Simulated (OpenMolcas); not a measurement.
# A workflow on [BH3]− (SMILES [BH3-])

Aim: the energy (UHF/3-21G), then the energy (CASSCF(3,3)/3-21G), then a single-point energy (CASPT2(3,3)/3-21G), then the energy (SC-NEVPT2(3,3)/3-21G), then a single-point energy (MRCI(3,3)/3-21G) of [BH3]−. 

Program for the calculation: OpenMolcas 26.06.

1 further run of the same task is left out (set aside as unsound or not needed).

## 1. The structure to begin with

[BH3]− has 4 atoms, charge -1, and is taken as a doublet. As SMILES, `[BH3-]`. The B1–H3 distance was set to 2.507 Å, away from the relaxed value. At this shape a bond of the SMILES string is far longer than usual.

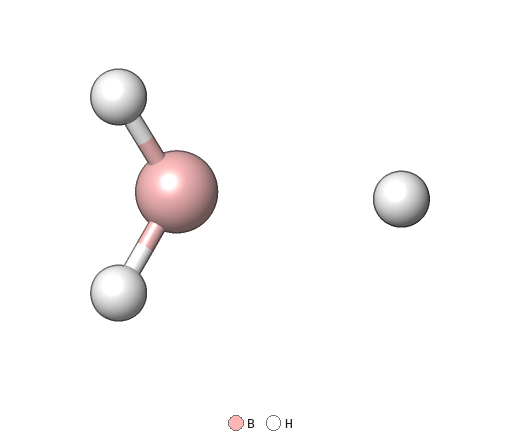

Viewed from a chosen angle; boron pink, hydrogen white.

## 2. A single-point energy at UHF/3-21G (run 1)

Input file mol.xyz:

```xyz
4

B      0.580105     1.086458    -0.586002
H      1.346755     1.576348     0.276288
H     -0.279230    -1.161080     0.118390
H     -0.358595     1.869648    -0.865282
```

Input file step1.inp:

```
* BH3 Hartree-Fock
>>> EXPORT MOLCAS_PRINT=2

&GATEWAY
 BasLib=$CurrDir
 Coord=mol.xyz
 Basis=3-21G
 Group=NoSym

&SEWARD

&SCF
 UHF
 Charge=-1
 Spin=2
 Scramble=0.25
 PrOrbitals=1 1
```

The basis set 3-21G is read from a file made from the Basis Set Exchange's data (not shown).

The run is started by

```
export MOLCAS_MEM=1860
pymolcas step1.inp > step1.log
```

Log:

```text
--- Start Module: gateway ---
[...]
--- Stop Module: gateway /rc=_RC_ALL_IS_WELL_ ---
--- Start Module: seward ---
[...]
      Basis functions           15
--- Stop Module: seward /rc=_RC_ALL_IS_WELL_ ---
--- Start Module: scf ---
[...]
       Convergence after  21 Iterations
[...]
::    Total SCF energy                                -26.0727755552
[...]
      Total spin, S                                     0.6289664909
[...]
      Total electronic charge=    9.000000
      Total            charge=   -1.000000
[...]
      Dipole Moment (debye):
      Origin of the operator (angstrom)=    0.5060    1.0165   -0.4935
                   X=  1.0565E+00               Y=  3.5441E+00               Z= -6.6326E-01           Total=  3.7573E+00
      Center of Charge (angstrom)
[...]
--- Stop Module: scf /rc=_RC_ALL_IS_WELL_ ---
[...]
```

Run time: 2.9 s. Hardware: 1 thread of Arm Neoverse N1, shared host; peak memory 0.37 GiB.

## 3. The energy at CASSCF(3,3)/3-21G (run 2)

mol.xyz is that of step 2.

Input file step2.input:

```
&GATEWAY
 BasLib=$CurrDir
 Coord=mol.xyz
 Basis=3-21G
 Group=NoSym

&SEWARD

&RASSCF
 FileOrb=$CurrDir/step1.UnaOrb
 Spin=2
 Nactel=3 0 0
 Inactive=3
 Ras2=3
 OrbListing=Nothing
```

The basis set 3-21G is read from a file made from the Basis Set Exchange's data (not shown).

The run is started by

```
export MOLCAS_MEM=1860
pymolcas step2.input > step2.log
```

Log:

```text
--- Start Module: gateway ---
[...]
--- Stop Module: gateway /rc=_RC_ALL_IS_WELL_ ---
--- Start Module: seward ---
[...]
      Basis functions           15
--- Stop Module: seward /rc=_RC_ALL_IS_WELL_ ---
[...]
--- Start Module: rasscf ---
[...]
      Number of active orbitals                  3
[...]
      Spin quantum number                      0.5
[...]
      Active orbitals                            3
[...]
      Number of CSFs                             8
[...]
      Number of root(s) required                 1
[...]
      Convergence after  9 iterations
[...]
      printout of CI-coefficients larger than  0.05 for root  1
      energy=     -26.102422
      conf/sym  111     Coeff  Weight
             1  2u0   0.95656 0.91501
             4  udu   0.07733 0.00598
             5  02u   0.08251 0.00681
             7  u02  -0.05855 0.00343
             8  0u2   0.25783 0.06648
      Natural orbitals and occupation numbers for root  1
      sym 1:   1.841996   1.003174   0.154829
      ************************************************************************************************************************
      *                                                    Final results                                                     *
[...]
::    RASSCF root number  1 Total energy:    -26.10242200
[...]
      Total electronic charge=    9.000000
      Total            charge=   -1.000000
[...]
      Dipole Moment (debye):
      Origin of the operator (angstrom)=    0.5060    1.0165   -0.4935
                   X=  8.0537E-01               Y=  2.4309E+00               Z= -5.7463E-01           Total=  2.6245E+00
      Center of Charge (angstrom)
[...]
--- Stop Module: rasscf /rc=_RC_ALL_IS_WELL_ ---
[...]
```

It took 3.6 s on 1 thread of Arm Neoverse N1, shared host; peak memory 0.37 GiB.

## 4. A single-point energy at CASPT2(3,3)/3-21G (run 3)

mol.xyz is that of step 3.

Input file step3.input:

```
* BH3 CASPT2

&gateway
 baslib=$CurrDir
 coord=mol.xyz
 basis=3-21G
 group=NoSym

&seward

&rasscf
 fileorb=$CurrDir/step2.RasOrb
 spin=2
 nactel=3 0 0
 inactive=3
 ras2=3
 orblisting=Nothing

&caspt2
 imaginary=0.1
 frozen=1
```

The basis set 3-21G is read from a file made from the Basis Set Exchange's data (not shown).

The run is started by

```
export MOLCAS_MEM=1860
pymolcas step3.input > step3.log
```

Log:

```text
--- Start Module: gateway ---
[...]
--- Stop Module: gateway /rc=_RC_ALL_IS_WELL_ ---
[...]
      Basis functions           15
[...]
--- Start Module: rasscf ---
[...]
      Number of active orbitals                  3
[...]
      Spin quantum number                      0.5
[...]
      Active orbitals                            3
[...]
      Number of CSFs                             8
[...]
      Number of root(s) required                 1
[...]
      Convergence after  4 iterations
[...]
      printout of CI-coefficients larger than  0.05 for root  1
      energy=     -26.102422
      conf/sym  111     Coeff  Weight
             1  2u0   0.95656 0.91501
             4  udu   0.07733 0.00598
             5  02u   0.08251 0.00681
             7  u02  -0.05855 0.00343
             8  0u2   0.25783 0.06648
      Natural orbitals and occupation numbers for root  1
      sym 1:   1.841996   1.003174   0.154830
      ************************************************************************************************************************
      *                                                    Final results                                                     *
[...]
::    RASSCF root number  1 Total energy:    -26.10242200
[...]
      Total electronic charge=    9.000000
      Total            charge=   -1.000000
[...]
      Dipole Moment (debye):
      Origin of the operator (angstrom)=    0.5060    1.0165   -0.4935
                   X=  8.0536E-01               Y=  2.4309E+00               Z= -5.7462E-01           Total=  2.6245E+00
      Center of Charge (angstrom)
[...]
--- Stop Module: rasscf /rc=_RC_ALL_IS_WELL_ ---
--- Start Module: caspt2 ---
[...]
 ###    WARNING: User changed nr of frozen orbitals.                         ###
 ###############################################################################
[...]
      E2 (Variational):          -0.0468357097
      Total energy:             -26.1492577096
[...]
      Reference weight:           0.97836
[...]
::    CASPT2 Root  1     Total energy:    -26.14925771
[...]
--- Stop Module: caspt2 /rc=_RC_ALL_IS_WELL_ ---
[...]
```

It took 3.6 s on 1 thread of Arm Neoverse N1, shared host; peak memory 0.37 GiB.

## 5. The energy at SC-NEVPT2(3,3)/3-21G (run 4)

mol.xyz is that of step 4.

Input file step4.input:

```
* BH3 NEVPT2

&GATEWAY
  BasLib
  $CurrDir
  Coord
  mol.xyz
  Basis
  3-21G
  Group
  NoSym

&SEWARD

&RASSCF
  FileOrb
  $CurrDir/step2.RasOrb
  Spin
  2
  Nactel
  3 0 0
  Inactive
  3
  Ras2
  3
  OrbListing
  Nothing

&CASPT2
  SC-NEVPT2
  Frozen
  1
```

The basis set 3-21G is read from a file made from the Basis Set Exchange's data (not shown).

The run is started by

```
export MOLCAS_MEM=1860
pymolcas step4.input > step4.log
```

Log:

```text
--- Start Module: gateway ---
[...]
--- Stop Module: gateway /rc=_RC_ALL_IS_WELL_ ---
[...]
      Basis functions           15
[...]
--- Start Module: rasscf ---
[...]
      Number of active orbitals                  3
[...]
      Spin quantum number                      0.5
[...]
      Active orbitals                            3
[...]
      Number of CSFs                             8
[...]
      Number of root(s) required                 1
[...]
      Convergence after  4 iterations
[...]
      printout of CI-coefficients larger than  0.05 for root  1
      energy=     -26.102422
      conf/sym  111     Coeff  Weight
             1  2u0   0.95656 0.91501
             4  udu   0.07733 0.00598
             5  02u   0.08251 0.00681
             7  u02  -0.05855 0.00343
             8  0u2   0.25783 0.06648
      Natural orbitals and occupation numbers for root  1
      sym 1:   1.841996   1.003174   0.154830
      ************************************************************************************************************************
      *                                                    Final results                                                     *
[...]
::    RASSCF root number  1 Total energy:    -26.10242200
[...]
      Total electronic charge=    9.000000
      Total            charge=   -1.000000
[...]
      Dipole Moment (debye):
      Origin of the operator (angstrom)=    0.5060    1.0165   -0.4935
                   X=  8.0536E-01               Y=  2.4309E+00               Z= -5.7462E-01           Total=  2.6245E+00
      Center of Charge (angstrom)
[...]
--- Stop Module: rasscf /rc=_RC_ALL_IS_WELL_ ---
--- Start Module: caspt2 ---
[...]
 ###    WARNING: User changed nr of frozen orbitals.                         ###
 ###############################################################################
[...]
      E2 (Variational):          -0.0462006460
[...]
      E2 (Variational):          -0.0461445569
      Total energy:             -26.1485665568
[...]
      Reference weight:           0.97876
[...]
::    SC-NEVPT2 Root  1     Total energy:    -26.14856656
[...]
--- Stop Module: caspt2 /rc=_RC_ALL_IS_WELL_ ---
[...]
```

Run time: 3.3 s. Hardware: 1 thread of Arm Neoverse N1, shared host; peak memory 0.37 GiB.

## 6. The energy at MRCI(3,3)/3-21G (run 5)

mol.xyz is that of step 5.

Input file step5.input:

```
&GATEWAY
  BASLIB
  $CurrDir
  COORD
  mol.xyz
  BASIS
  3-21G
  GROUP
  NoSym

&SEWARD

&RASSCF
  FILEORB
  $CurrDir/step2.RasOrb
  SPIN
  2
  NACTEL
  3 0 0
  INACTIVE
  3
  RAS2
  3
  ORBLISTING
  Nothing

&MOTRA
  LUMORB
  FROZEN
  1

&GUGA
  ELECTRONS
  7
  SPIN
  2
  INACTIVE
  2
  ACTIVE
  3
  CIALL
  1

&MRCI
  SDCI
```

The basis set 3-21G is read from a file made from the Basis Set Exchange's data (not shown).

The run is started by

```
export MOLCAS_MEM=1860
pymolcas step5.input > step5.log
```

Log:

```text
--- Start Module: gateway ---
[...]
--- Stop Module: gateway /rc=_RC_ALL_IS_WELL_ ---
[...]
      Basis functions           15
[...]
      Number of active orbitals                  3
[...]
      Spin quantum number                      0.5
[...]
      Active orbitals                            3
[...]
      Number of CSFs                             8
[...]
      Number of root(s) required                 1
[...]
      Convergence after  4 iterations
[...]
      printout of CI-coefficients larger than  0.05 for root  1
      energy=     -26.102422
      conf/sym  111     Coeff  Weight
             1  2u0   0.95656 0.91501
             4  udu   0.07733 0.00598
             5  02u   0.08251 0.00681
             7  u02  -0.05855 0.00343
             8  0u2   0.25783 0.06648
      Natural orbitals and occupation numbers for root  1
      sym 1:   1.841996   1.003174   0.154830
      ************************************************************************************************************************
      *                                                    Final results                                                     *
[...]
::    RASSCF root number  1 Total energy:    -26.10242200
[...]
      Dipole Moment (debye):
      Origin of the operator (angstrom)=    0.5060    1.0165   -0.4935
                   X=  8.0536E-01               Y=  2.4309E+00               Z= -5.7462E-01           Total=  2.6245E+00
      Center of Charge (angstrom)
[...]
      *** WARNING: Default frozen orbitals is overwritten by user input.
      *** Default values:   1
[...]
--- Start Module: guga ---
[...]
--- Stop Module: guga /rc=_RC_ALL_IS_WELL_ ---
--- Start Module: mrci ---
[...]
       (But an ACPF correction will be computed)
       USE THE DEFAULT ACPF G-VALUE GFAC=  0.28571428571428570
[...]
                      CI ENERGY:   -26.16311779
[...]
                ACPF CORRECTION:    -0.00175616
[...]
      Total electronic charge=    9.000000
      Total            charge=   -1.000000
[...]
     ACPF CORRECTION:     -0.00175616
[...]
  CI State   1     Total energy:    -26.16311779     QDav:     -0.00248741     QACPF:     -0.00175616
[...]
--- Stop Module: mrci /rc=_RC_ALL_IS_WELL_ ---
[...]
```

It took 3.6 s on 1 thread of Arm Neoverse N1, shared host; peak memory 0.37 GiB.

## 7. What came out

| quantity | value |
| --- | --- |
| run 1, UHF/3-21G: total energy | -26.07278 Eh |
| run 1, UHF/3-21G: HOMO energy (highest over α and β) | -0.47 eV |
| run 1, UHF/3-21G: LUMO energy (lowest over α and β) | 9.65 eV |
| run 1, UHF/3-21G: ⟨S²⟩ | 1.025 |
| run 2, CASSCF(3,3)/3-21G: total energy | -26.10242 Eh |
| run 3, CASPT2(3,3)/3-21G: total energy | -26.14926 Eh |
| run 4, SC-NEVPT2(3,3)/3-21G: total energy | -26.14857 Eh |
| run 5, MRCI(3,3)/3-21G: total energy | -26.16312 Eh |

What this shows: ⟨S²⟩ (run 1, UHF/3-21G) is 1.02 where a pure doublet has 0.75: the reference is spin-contaminated. Mulliken charges (run 1, UHF/3-21G) run from -0.38 on H3 to -0.17 on H2; they depend strongly on the basis. Mulliken charges (run 2, CASSCF(3,3)/3-21G) run from -0.36 on B1 to -0.17 on H2. Mulliken charges (run 3, CASPT2(3,3)/3-21G) of the CASSCF density run from -0.36 on B1 to -0.17 on H2; they depend strongly on the basis.
